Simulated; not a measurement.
The calculation's input:

```
crystal:
  periodic: [false, false, false]
  atoms:
    - {symbol: C, position_ang: [-1.111716, -1.164668, 0.608746]}
    - {symbol: C, position_ang: [-1.591217, 0.075513, -0.091376]}
    - {symbol: C, position_ang: [-0.813461, 1.151556, -0.314283]}
    - {symbol: C, position_ang: [0.643381, 1.219057, 0.075311]}
    - {symbol: C, position_ang: [1.479540, 0.066215, -0.524706]}
    - {symbol: F, position_ang: [0.336673, -2.455441, -1.670185]}
    - {symbol: Ge, position_ang: [0.630345, -1.648147, -0.139729]}
    - {symbol: H, position_ang: [1.448767, -2.655630, 0.687000]}
    - {symbol: H, position_ang: [-1.826134, -1.997173, 0.528043]}
    - {symbol: H, position_ang: [-0.951341, -0.982268, 1.689387]}
    - {symbol: H, position_ang: [-2.629118, 0.091628, -0.444820]}
    - {symbol: H, position_ang: [-1.248480, 2.018604, -0.823970]}
    - {symbol: H, position_ang: [1.072035, 2.186975, -0.231828]}
    - {symbol: H, position_ang: [0.735207, 1.192671, 1.179296]}
    - {symbol: H, position_ang: [1.521824, 0.155501, -1.623200]}
    - {symbol: H, position_ang: [2.516458, 0.089401, -0.152811]}
basis:
  gaussian: {orbitals: def2-SVPD}
total_charge: 0
hamiltonian: {xc: {name: PBE0}}
output: {forces: true, orbitals: {seedname: orbitals}}
```

Launched as:

```sh
dft run input.yaml --threads 4 --pin off --max-ram 7830MiB --events-out events.jsonl --progress --plain --runs-dir runs
```

Geometry: r2SCAN-D4/def2-SVP.

The calculation used isolated molecule in a Gaussian basis; Kohn-Sham density functional theory, functional PBE0.

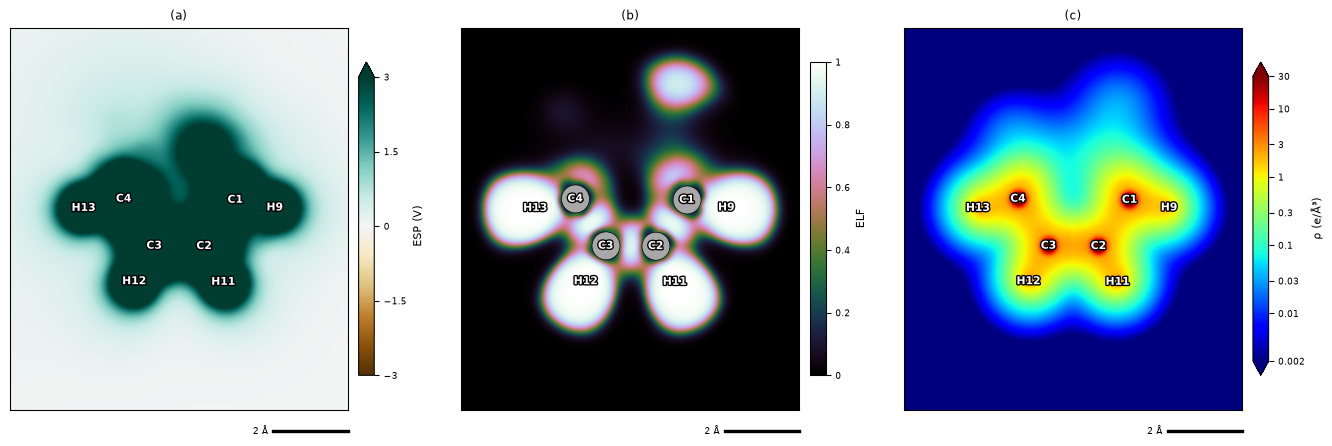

C5H9FGe. (a) electrostatic potential; (b) electron localisation function; (c) total electron density on the plane of atoms C1, C2 and C3. Grey discs cover the atomic cores in the ELF map.

> Interpret the plot.

The section cuts through C and H sites.
C–C (1.35 Å): ρ at the midpoint is about 2.2 e/Å³; the ELF peaks at about 0.95 between the atoms (a covalent bond).
C–H (1.10 Å): the density is about 1.9 e/Å³ at the midpoint; the ELF climbs to about 1 towards the hydrogen, as it does in any bond to H: a covalent bond by its length.
C–C (1.50 Å): ρ at the midpoint is about 1.7 e/Å³; the ELF peaks at about 0.95 between the atoms (a shared electron pair).
The potential has no marked negative region in this plane.

Time and hardware: the run behind this (16 atoms in its input) took 9.6 s of wall time on 4 threads of Arm Neoverse V1. The host was shared with other jobs. The program was a development build.
